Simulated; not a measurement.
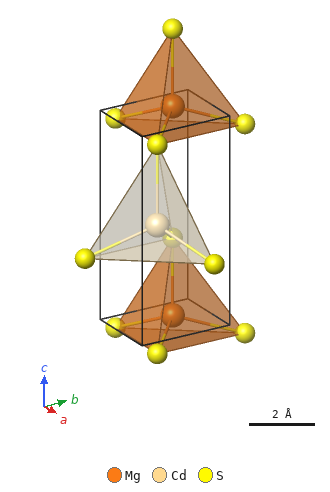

Fig. 1: The structure (polyhedral view of the cell of the calculation, seen slightly off an axis; polyhedra are completed across the faces of the cell). An atom can appear more than once, as a periodic image.

**Single-point calculation of MgCdS$_{2}$**

The run: single-point calculation of MgCdS$_{2}$ (4 atoms in the cell). Method and program: independent-particle optics of PBE with spin-orbit coupling bands, plane waves, PAW.

The structure was built on a prototype by a generator; it need not be a known phase. The geometry comes from this level: r2SCAN.

Input
```yaml
crystal:
  lattice:
    - [4.0933571942, 0.0, 0.0]
    - [-2.0466785971, 3.5449513169, 0.0]
    - [0.0, 0.0, 6.6261136954]
  atoms:
    - { symbol: Mg, position: [0.3333333333, 0.6666666667, -0.0043161597] }
    - { symbol: Cd, position: [0.6666666667, 0.3333333333, 0.5018966707] }
    - { symbol: S, position: [0.3333333333, 0.6666666667, 0.3660651245] }
    - { symbol: S, position: [0.6666666667, 0.3333333333, 0.8863543645] }
kpoints:
  mp_grid: { grid: [6, 6, 2] }
hamiltonian:
  xc: pbe
scf:
  occupations: { method: fixed }
  n_extra_bands: 32
magnetization:
  noncollinear: true
  spin_orbit: true
output:
  optics: { e_range: [0, 14], de: 0.05, sigma: 0.1, bands: scf }
```

Hardware: 4 threads of Arm Neoverse V2, 24 GiB of memory available, shared host.

Run as:
```bash
dft run input.yaml --threads 4 --pin off --max-ram 3686MiB --backend cpu --events-out ev --progress --plain --runs-dir out
```

What the program printed
```
scf.n_extra_bands = 32 over 42 filled bands (N_el = 42.0): the run solves 74 bands
Engine: dft, aarch64-unknown-linux-gnu
Pseudopotentials: kind: paw_fr
Pseudopotential: Mg, paw_fr, valence charge 10, recommended cutoff 420 eV (normal), Mg.paw#standard-fr
Pseudopotential: Cd, paw_fr, valence charge 20, recommended cutoff 420 eV (normal), Cd.paw#standard-fr
Pseudopotential: S, paw_fr, valence charge 6, recommended cutoff 420 eV (normal), S.paw#standard-fr
Functional definition: PBE
  parameter kappa = 0.804
  parameter beta = 0.06672455060314922
  exchange = pbe_x(kappa = kappa, mu = beta*pi^2/3)
  correlation = pbe_c(beta = beta)
non-collinear run that drives no moment, with spin-orbit: no starting moment large enough to seed its density (crystal.atoms[].spin), no starting occupations that ask for one, no magnetisation constraint and no magnetic field, so the semilocal B_xc is pinned to zero
Crystal: 4 atoms, lattice volume = 96.150 Å³
Basis set: ecut = 420 eV, 1835 PW (Γ)
Bands: 74, of which v1, the nominal top of the filled ones, is band 42 counted from 1 (41 counted from 0)
Symmetry: 6 space group operations + 6 with time reversal
Magnetic group: BNS 156.50 (UNI 1280), of the structure as read, at distance tolerance 4.6e-5 Å
k-points: 14 of 72 (time reversal used)
Projection manifold: j_resolved (fully-relativistic pseudo-atomic orbitals)
Non-local potential: Mg, projectors of the file, l = 0: 3, l = 1: 4, l = 2: 2
Non-local potential: Cd, projectors of the file, l = 0: 3, l = 1: 4, l = 2: 4, l = 3: 2
Non-local potential: S, projectors of the file, l = 0: 2, l = 1: 4, l = 2: 4
PAW form: soft (Blöchl's): semilocal exchange-correlation on the pseudo side does not see the compensation charge
PAW one-centre angular grid: Mg, 110 points (default); XC on 96 Gauss nodes
PAW one-centre angular grid: Cd, 590 points (default); XC on 64 Gauss nodes
PAW one-centre angular grid: S, 110 points (default); XC on 64 Gauss nodes
Initial density: superposition of atomic densities (chi_scale 0.1, normalization cell, long waves kept (reshape's long-wave potential 0.02 eV rms))
Initial wavefunctions: pseudopotential atomic-orbital guess
Functional: x = pbe(κ = 0.804, μ = 0.2195149727645171), c = pbe(β = 0.06672455060314922)
SCF iter   1: F=—  HF=-11989.507706 eV  |F-HF|=—  |Δ(HF+E_count)|=         —  Δρ=3.46e-2  dr2=1.12e0  dr2_m=0.00e0 (ungated)  ethr=3.10e-3  |M|=0.00e0 ∫|m|=0.00e0 μB  |m|>n=0.0e0 m-floor=0.0e0 τ_xc=0.0e0  β_m=0.30  ⟨swp⟩=4.1  Hψ=3450  notcnv=0  defer=387
preconditioner: auto → Resta (q_TF=auto, 2.377 Å⁻¹)  ε∞=2.6  [insulator: Δε(μ)=2.078 eV  Ē_g=15.372 eV  n_scr=22 (ndim 8)  ℏωp=19.3 eV  f_vac=0.022  ε∞_Penn≈2.6]
spin=Noncollinear: Resta preconditioning applied to the charge; magnetization (m_x, m_y, m_z) channels mix plain (no charge-response kernel on spin).
SCF iter   2: F=—  HF=-11989.321414 eV  |F-HF|=—  |Δ(HF+E_count)|=   1.86e-1  Δρ=2.23e-2  dr2=4.65e-1  dr2_m=0.00e0 (ungated)  ethr=2.66e-3  |M|=0.00e0 ∫|m|=0.00e0 μB  |m|>n=0.0e0 m-floor=0.0e0 τ_xc=0.0e0  β_m=0.55  ⟨swp⟩=1.7  Hψ=1223  notcnv=0  defer=387
SCF iter   3: F=—  HF=-11989.263400 eV  |F-HF|=—  |Δ(HF+E_count)|=   5.80e-2  Δρ=5.05e-3  dr2=2.42e-2  dr2_m=0.00e0 (ungated)  ethr=1.11e-3  |M|=0.00e0 ∫|m|=0.00e0 μB  |m|>n=0.0e0 m-floor=0.0e0 τ_xc=0.0e0  β_m=0.71  ⟨swp⟩=3.1  Hψ=1172  notcnv=0  defer=390
SCF iter   4: F=—  HF=-11989.273060 eV  |F-HF|=—  |Δ(HF+E_count)|=   9.66e-3  Δρ=8.21e-4  dr2=8.05e-4  dr2_m=0.00e0 (ungated)  ethr=5.75e-5  |M|=0.00e0 ∫|m|=0.00e0 μB  |m|>n=0.0e0 m-floor=0.0e0 τ_xc=0.0e0  β_m=0.81  ⟨swp⟩=2.4  Hψ=1042  notcnv=0  defer=392
SCF iter   5: F=—  HF=-11989.274284 eV  |F-HF|=—  |Δ(HF+E_count)|=   1.22e-3  Δρ=2.98e-4  dr2=1.02e-4  dr2_m=0.00e0 (ungated)  ethr=1.92e-6  |M|=0.00e0 ∫|m|=0.00e0 μB  |m|>n=0.0e0 m-floor=0.0e0 τ_xc=0.0e0  β_m=0.88  ⟨swp⟩=2.0  Hψ=1232  notcnv=0  defer=392
SCF iter   6: F=—  HF=-11989.274463 eV  |F-HF|=—  |Δ(HF+E_count)|=   1.79e-4  Δρ=8.06e-5  dr2=8.37e-6  dr2_m=0.00e0 (ungated)  ethr=2.44e-7  |M|=0.00e0 ∫|m|=0.00e0 μB  |m|>n=0.0e0 m-floor=0.0e0 τ_xc=0.0e0  β_m=0.88  ⟨swp⟩=2.0  Hψ=1164  notcnv=0  defer=392
SCF iter   7: F=—  HF=-11989.274487 eV  |F-HF|=—  |Δ(HF+E_count)|=   2.47e-5  Δρ=2.66e-5  dr2=6.75e-7  dr2_m=0.00e0 (ungated)  ethr=1.99e-8  |M|=0.00e0 ∫|m|=0.00e0 μB  |m|>n=0.0e0 m-floor=0.0e0 τ_xc=0.0e0  β_m=0.94  ⟨swp⟩=2.0  Hψ=1020  notcnv=0  defer=378
SCF iter   8: F=—  HF=-11989.274512 eV  |F-HF|=—  |Δ(HF+E_count)|=   2.50e-5  Δρ=1.14e-5  dr2=1.31e-7  dr2_m=0.00e0 (ungated)  ethr=1.61e-9  |M|=0.00e0 ∫|m|=0.00e0 μB  |m|>n=0.0e0 m-floor=0.0e0 τ_xc=0.0e0  β_m=0.87  ⟨swp⟩=2.0  Hψ=1396  notcnv=0  defer=375
SCF iter   9: F=—  HF=-11989.274512 eV  |F-HF|=—  |Δ(HF+E_count)|=   5.82e-8  Δρ=2.04e-6  dr2=5.88e-9  dr2_m=0.00e0 (ungated)  ethr=3.12e-10  |M|=0.00e0 ∫|m|=0.00e0 μB  |m|>n=0.0e0 m-floor=0.0e0 τ_xc=0.0e0  β_m=0.89  ⟨swp⟩=2.1  Hψ=1137  notcnv=0  defer=376
SCF iter  10: F=—  HF=-11989.274512 eV  |F-HF|=—  |Δ(HF+E_count)|=   8.72e-9  Δρ=6.88e-7  dr2=8.91e-10  dr2_m=0.00e0 (ungated)  ethr=1.40e-11  |M|=0.00e0 ∫|m|=0.00e0 μB  |m|>n=0.0e0 m-floor=0.0e0 τ_xc=0.0e0  β_m=0.91  ⟨swp⟩=2.0  Hψ=1222  notcnv=0  defer=376
SCF iter  11: F=—  HF=-11989.274512 eV  |F-HF|=—  |Δ(HF+E_count)|=  9.64e-10  Δρ=2.80e-7  dr2=8.27e-11  dr2_m=0.00e0 (ungated)  ethr=2.12e-12  |M|=0.00e0 ∫|m|=0.00e0 μB  |m|>n=0.0e0 m-floor=0.0e0 τ_xc=0.0e0  β_m=0.94  ⟨swp⟩=2.1  Hψ=968  notcnv=0  defer=376
SCF iter  12: F=-11989.274512 eV  HF=-11989.274512 eV  |F-HF|=1.82e-12  |Δ(HF+E_count)|=  1.04e-10  Δρ=7.01e-8  dr2=7.58e-12  dr2_m=0.00e0 (ungated)  ethr=1.00e-12  |M|=0.00e0 ∫|m|=0.00e0 μB  |m|>n=0.0e0 m-floor=0.0e0 τ_xc=0.0e0  ⟨swp⟩=13.5  Hψ=6595  notcnv=0
SCF 1 converged in 12 iterations: F = -11989.274512 eV  dr2 = 7.58e-12
  greatest PAW one-centre occupation: 1.000 electrons in one spin orbital (limit 2), on the Cd atom at site 1 (counted from 0), in its partial waves of l = 0
```

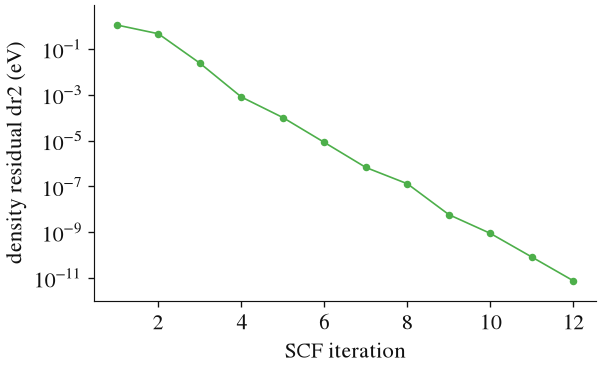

Fig. 2: Convergence of the self-consistent field: density residual dr2 against the SCF iteration. The residual falls at every step.

```
Optics k sum: 0 of 14 k-points
Optics k sum: 1 of 14 k-points
Optics k sum: 2 of 14 k-points
Optics k sum: 3 of 14 k-points
Optics k sum: 4 of 14 k-points
Optics k sum: 5 of 14 k-points
Optics k sum: 6 of 14 k-points
Optics k sum: 7 of 14 k-points
Optics k sum: 8 of 14 k-points
Optics k sum: 9 of 14 k-points
Optics k sum: 10 of 14 k-points
Optics k sum: 11 of 14 k-points
Optics k sum: 12 of 14 k-points
Optics k sum: 13 of 14 k-points
Optics k sum: 14 of 14 k-points
Optics k sum: 0 of 14 k-points
Optics k sum: 1 of 14 k-points
Optics k sum: 2 of 14 k-points
Optics k sum: 3 of 14 k-points
Optics k sum: 4 of 14 k-points
Optics k sum: 5 of 14 k-points
Optics k sum: 6 of 14 k-points
Optics k sum: 7 of 14 k-points
Optics k sum: 8 of 14 k-points
Optics k sum: 9 of 14 k-points
Optics k sum: 10 of 14 k-points
Optics k sum: 11 of 14 k-points
Optics k sum: 12 of 14 k-points
Optics k sum: 13 of 14 k-points
Optics k sum: 14 of 14 k-points
SCF converged after 12 iterations
Magnetization: |M| = 0.0000 μB,  M = (+0.0000, +0.0000, +0.0000) μB
Absolute magnetization: 0.0000 μB (∫|m|)
  site 0: m = (+0.0000, +0.0000, +0.0000) μB, |m| = 0.0000 μB  (R = 1.01 Å)
  site 1: m = (+0.0000, +0.0000, +0.0000) μB, |m| = 0.0000 μB  (R = 1.04 Å)
  site 2: m = (+0.0000, +0.0000, +0.0000) μB, |m| = 0.0000 μB  (R = 1.01 Å)
  site 3: m = (+0.0000, +0.0000, +0.0000) μB, |m| = 0.0000 μB  (R = 1.02 Å)
Free energy (F): -11989.274512 eV
Harris-Foulkes:  -11989.274512 eV  (|F-HF|=1.82e-12)
Internal energy: -11989.274512 eV  (E = F + TS)
E sigma→0 (E₀):  -11989.274512 eV
Fermi energy:    5.176561 eV
--- Per-component energies (eV) ---
  E_band       = -894.251942
  E_kinetic    = 795.717730
  E_local      = -6182.128723  (includes V_loc(G=0)·N_el)
  E_nonlocal   = 183.850308
  E_hartree    = 2660.437086
  E_xc         = -400.894990
  E_vxc        = -435.094599  (∫ρ·V_xc dr)
  E_paw        = -5578.225111  (= ΣΔE_a)
  E_vpaw       = -577.470920  (= ΣTr[D̂ρ^β])
  E_aug_tail   = 0.000013  (compensation charges beyond the density's cutoff)
  E_ewald      = -3468.030825
  E_smearing   = -0.000000  (= −TS)
  E_closure    = 0.000000  (closes the sum)
  Σ components = -11989.274512   (vs F -11989.274512, Δ=0.00e0)
--- Band table (eV; the first three rows and the last of 14) ---
  k-point 0: bands = ["-95.8657", "-95.8657", "-69.3133", "-69.3133", "-60.9850", "-60.9850", "-55.1700", "-55.1700", "-55.1669", "-55.1669", "-36.2608", "-36.2608", "-35.9754", "-35.9754", "-35.9703", "-35.9703", "-6.8192", "-6.8192", "-6.2410", "-6.2410", "-2.5286", "-2.5286", "-2.3227", "-2.3227", "-1.9018", "-1.9018", "-1.6511", "-1.6511", "-1.5931", "-1.5931", "1.2452", "1.2452", "4.1378", "4.1378", "4.1947", "4.1947", "4.9467", "4.9467", "5.1470", "5.1470", "5.1766", "5.1766", "7.1438", "7.1438", "8.9522", "8.9522", "11.9134", "11.9134", "12.0803", "12.0803", "12.2935", "12.2935", "12.8990", "12.8990", "13.0265", "13.0265", "13.5443", "13.5443", "14.5844", "14.5844", "14.5873", "14.5873", "15.9819", "15.9819", "16.5346", "16.5346", "16.5474", "16.5474", "17.6398", "17.6398", "18.1128", "18.1128", "20.0308", "20.0308"]
  k-point 1: bands = ["-95.8657", "-95.8657", "-69.3133", "-69.3133", "-60.9850", "-60.9850", "-55.1700", "-55.1700", "-55.1670", "-55.1670", "-36.2608", "-36.2608", "-35.9754", "-35.9754", "-35.9703", "-35.9703", "-6.6356", "-6.6356", "-6.4377", "-6.4377", "-2.5288", "-2.5288", "-2.3837", "-2.3837", "-1.9396", "-1.9396", "-1.6732", "-1.6732", "-1.6530", "-1.6530", "2.3396", "2.3396", "3.3239", "3.3239", "4.2314", "4.2314", "4.2903", "4.2903", "5.0344", "5.0344", "5.0693", "5.0693", "8.4611", "8.4611", "9.2722", "9.2722", "11.3551", "11.3551", "12.0028", "12.0028", "12.1360", "12.1360", "12.3417", "12.3417", "12.3927", "12.3927", "12.4647", "12.4647", "15.7652", "15.7652", "15.8034", "15.8034", "16.6629", "16.6629", "16.9236", "16.9236", "17.0522", "17.0522", "17.0541", "17.0541", "19.0460", "19.0460", "19.1013", "19.1013"]
  k-point 2: bands = ["-95.8657", "-95.8657", "-69.3133", "-69.3133", "-60.9850", "-60.9850", "-55.1701", "-55.1701", "-55.1670", "-55.1670", "-36.2610", "-36.2609", "-35.9755", "-35.9754", "-35.9705", "-35.9705", "-6.7124", "-6.7119", "-6.1901", "-6.1883", "-2.4857", "-2.4733", "-2.3728", "-2.2265", "-1.8941", "-1.8295", "-1.6675", "-1.6557", "-1.5900", "-1.5315", "1.4342", "1.4464", "3.4273", "3.4283", "3.9853", "3.9853", "4.0482", "4.0774", "4.8217", "4.8439", "4.9670", "4.9804", "8.1572", "8.1656", "9.7025", "9.7068", "11.3694", "11.3850", "12.0376", "12.0617", "12.3947", "12.4036", "12.8135", "12.8440", "13.0737", "13.0922", "13.4061", "13.4063", "13.8527", "13.8652", "14.4135", "14.4255", "16.9780", "16.9960", "17.3468", "17.3536", "17.8123", "17.8683", "18.7921", "18.8221", "19.0777", "19.0918", "19.3027", "19.3349"]
  k-point 13: bands = ["-95.8657", "-95.8657", "-69.3133", "-69.3133", "-60.9852", "-60.9851", "-55.1705", "-55.1705", "-55.1671", "-55.1671", "-36.2615", "-36.2613", "-35.9757", "-35.9756", "-35.9715", "-35.9712", "-6.2842", "-6.2819", "-6.0105", "-6.0098", "-2.3931", "-2.3594", "-2.2329", "-2.0903", "-1.7487", "-1.7250", "-1.6426", "-1.5899", "-1.3267", "-1.2038", "1.2859", "1.3071", "2.0423", "2.0698", "2.7127", "2.7597", "2.9920", "3.0383", "4.0765", "4.0896", "4.3033", "4.3145", "9.5469", "9.5542", "10.4450", "10.4917", "10.8793", "10.9364", "11.5676", "11.5681", "12.1827", "12.2114", "12.6748", "12.7035", "13.6234", "13.6462", "14.8956", "14.9117", "15.0310", "15.0518", "15.3099", "15.5167", "17.2152", "17.2162", "17.7564", "17.7946", "19.0551", "19.0875", "19.5127", "19.5128", "20.0698", "20.1115", "20.7115", "20.8224"]
```

File optics_head.txt
```
# E[eV]	eps2_xx	eps2_yy	eps2_zz	eps2_xy	eps2_xz	eps2_yz	eps1_xx	eps1_yy	eps1_zz	eps1_xy	eps1_xz	eps1_yz	loss_summed_bands_xx	loss_summed_bands_yy	loss_summed_bands_zz
# format = dft-optics/6
# eps_inf(xx yy zz) = 5.144806 5.144806 5.231283
# eps_inf_bands = summed_by_request
# eps_inf_summed_bands(xx yy zz) = 5.144806 5.144806 5.231283
# k_sum = mesh_cells
# eps2_relative_error = 0.0020
# eps_inf_relative_error = 0.0037
# f_sum_n_eff(xx yy zz) = 15.595872 15.595872 15.566349 of n_electrons = 42.000000
# f_sum_n_eff_momentum_only(xx yy zz) = 16.570313 16.570313 16.549787
# loss_f_sum_n_eff(xx yy zz) = 15.596516 15.596516 15.567541
# perfect_screening_sum(xx yy zz) = 0.805629 0.805629 0.808842
# perfect_screening_sum_on_rows(xx yy zz) = 0.805629 0.805629 0.808842
# the maxima of the summed bands' own loss function (the loss_summed_bands columns) are measured between the rows too: peak_sampling_summed_bands says what part of their heights the rows count for, and missed_extrema_summed_bands lists those of which they count for under four fifths, the half width
# peak_sampling_summed_bands_xx(least_part_sampled least_sampled_at_ev n_extrema n_missed) = 9.982262e-1 7.524080566108775 12 0
# peak_sampling_summed_bands_yy(least_part_sampled least_sampled_at_ev n_extrema n_missed) = 9.982262e-1 7.524080566108778 12 0
# peak_sampling_summed_bands_zz(least_part_sampled least_sampled_at_ev n_extrema n_missed) = 9.961062e-1 7.47701370652604 12 0
# n_bands = 74
# the loss_summed_bands columns' heights are not shown to be converged in n_bands (the SCF's count)
# valid_up_to_ev = 13.449767
# loss_band_truncation_warned_of = loss_summed_bands_xx loss_summed_bands_yy loss_summed_bands_zz
# least_direct_gap_ev = 1.967210e0 at k(fractional) = 0.000000 0.000000 0.000000, k_point = 0, channel = 0, bands = 41 42 (counted from 0)
# evaluated_top_ev = 117.700000
# all_electron_strengths = true
```

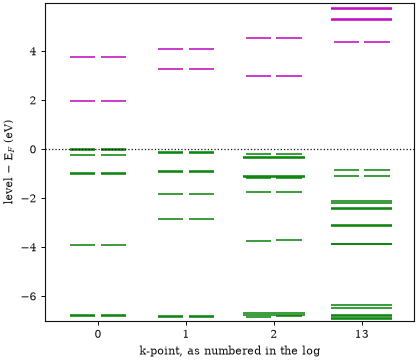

Fig. 3: Kohn–Sham levels near the Fermi level (dotted) at the few k-points that the log prints; levels within 0.02 eV of each other stand side by side. Among these points the highest filled and lowest empty levels are 1.97 eV apart, which is the gap on the mesh.

Key numbers

```tsv
quantity	value
outcome	converged
space group (tolerance 0.01 Å)	P3m1 (156)
electrons treated	42
free energy	−11989.2745 eV
Fermi energy	5.177 eV
gap on the k-point mesh	1.97 eV
net moment of the cell	0.00 μB
integrated absolute moment	0.00 μB
wall time	4.2 min (CPU time 9.9 min)
peak memory	1.1 GiB
```
